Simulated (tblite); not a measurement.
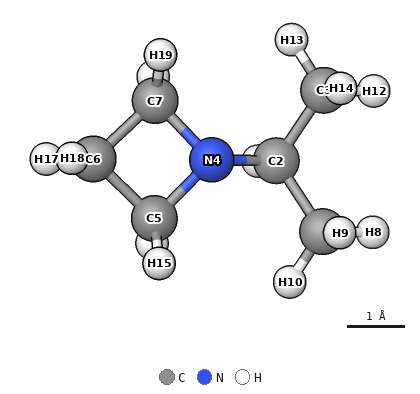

**Figure 1.** The structure as given in the input (ball-and-stick view, seen at a tilt; atoms are numbered from 1 in the order of the input). Bond lengths as drawn: C–C 1.53 Å, C–H 1.09 to 1.11 Å and C–N 1.45 to 1.46 Å.

Run report: C₆H₁₃N, relaxed scan

- system: C₆H₁₃N, SMILES CC(C)N1CCC1
- method: GFN2-xTB relaxed scan under a harmonic restraint, gas phase (tblite 0.8.0)

Input:
```
{"job": {"xc": "GFN2-xTB", "basis": "xTB", "coordinate": [["t", [5, 6, 3, 4], 1.0]], "kind": "drive"}, "charge": 0, "multiplicity": 1}
C     -1.683669     1.256985     0.315207
C     -0.984355    -0.033810    -0.103949
C     -1.621329    -1.235626     0.589369
N      0.410530     0.042228     0.269091
C      1.259386     1.046668    -0.373293
C      2.386428     0.012494    -0.458160
C      1.312190    -1.033770    -0.144902
H     -2.743491     1.204194     0.078954
H     -1.566020     1.404109     1.385549
H     -1.255816     2.112676    -0.201030
H     -1.093194    -0.157307    -1.203355
H     -2.681126    -1.287959     0.352987
H     -1.148966    -2.160915     0.269293
H     -1.502484    -1.140542     1.665432
H      1.436299     1.927396     0.246364
H      0.899075     1.363221    -1.361726
H      2.887911    -0.080112    -1.418035
H      3.123094     0.117890     0.333160
H      1.529858    -1.749213     0.649883
H      0.973282    -1.574450    -1.039127
```

The first line tells a small driver script what to run in tblite; the rest is the geometry in Å.

Machine: 1 CPU thread, shared host.

Launched with:
```bash
OMP_NUM_THREADS=1 python <driver script> task.json out
```

The program's output:
```
point  coordinate     E/eV
  0      8.200     -609.08331
  1      0.900     -609.04393
  2     -6.700     -608.99258
  3    -14.000     -608.93289
```

Key numbers:

- outcome: converged
- wall time: 1.1 s
- peak memory: 0.18 GiB

Hardware used: one thread of Arm Neoverse N1. The machine was shared with other jobs.
